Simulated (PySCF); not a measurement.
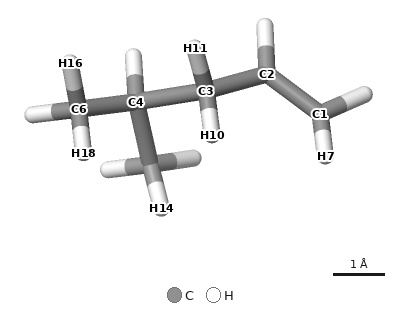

Starting structure of C$_{6}$H$_{12}$. A stick model, seen from a free direction.

The start comes from MMFF94s. Its atoms were then displaced at random by about 0.03 Å.

These are results of PySCF 2.14.0, density-fitted response routines, PBE0-D3(BJ)/def2-SVP geometry optimisation, gas phase, not measurements.

```xyz
18

C    -2.6955   -0.2871    0.1413
C    -1.7167    0.5780    0.3020
C    -0.5334    0.5706   -0.5863
C     0.9163    0.2661    0.2093
C     0.7962   -1.1775    0.7684
C     2.0220    0.4489   -0.6986
H    -2.7598   -0.9484   -0.6715
H    -3.5714   -0.1336    0.7721
H    -1.7223    1.3290    1.1812
H    -0.6004   -0.1439   -1.3553
H    -0.4094    1.5613   -0.9933
H     0.9325    0.9714    1.0722
H     1.6609   -1.3409    1.2894
H     0.6252   -1.8992    0.0334
H    -0.0172   -1.3165    1.5276
H     2.0809    1.4980   -1.0609
H     2.9677    0.2774   -0.1483
H     1.9682   -0.2368   -1.5249
```

**What does the optimiser find from here?**

H9 moves most after the best rigid fit: 0.10 Å. Largest moves by element: H 0.10 Å, C 0.10 Å. Among the contacts that change: C3–C4 1.681 → 1.536 Å, C4–C6 1.442 → 1.523 Å, C5–H13 1.023 → 1.101 Å, C5–H14 1.044 → 1.103 Å. Bond angles that change, for instance: C2–C1–H8 115.7° → 121.7°, C3–C4–C5 105.8° → 111.6°, C4–C5–H13 105.5° → 111.2°. The energy falls by 20.1 kcal/mol in 7 geometry steps.

Step by step:

```tsv
step	E − E(0), kcal/mol
0	0.00
1	-18.08
2	-19.67
3	-19.74
4	-20.09
5	-20.11
6	-20.12
7	-20.12
```

The structure at the end:

```xyz
18

C    -2.7695   -0.2174    0.1308
C    -1.6967    0.5516    0.3220
C    -0.4752    0.5770   -0.5396
C     0.8262    0.2595    0.2122
C     0.8013   -1.1418    0.8110
C     2.0331    0.4507   -0.6970
H    -2.8266   -0.9141   -0.7120
H    -3.6304   -0.1792    0.8040
H    -1.6837    1.2326    1.1841
H    -0.5950   -0.1284   -1.3809
H    -0.3793    1.5831   -0.9878
H     0.9103    0.9844    1.0444
H     1.7288   -1.3558    1.3635
H     0.7027   -1.9014    0.0172
H    -0.0467   -1.2738    1.4994
H     2.0729    1.4718   -1.1080
H     2.9751    0.2676   -0.1574
H     1.9965   -0.2497   -1.5481
```

After the run, drawn alike:

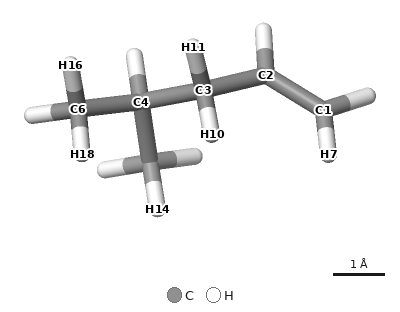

Timing: the PBE0-D3(BJ)/def2-SVP geometry optimisation behind this (18 atoms in its input) needed 62 s on one thread of Arm Neoverse V1, with a peak memory of 0.66 GiB. The host was shared with other jobs, which can slow a run.
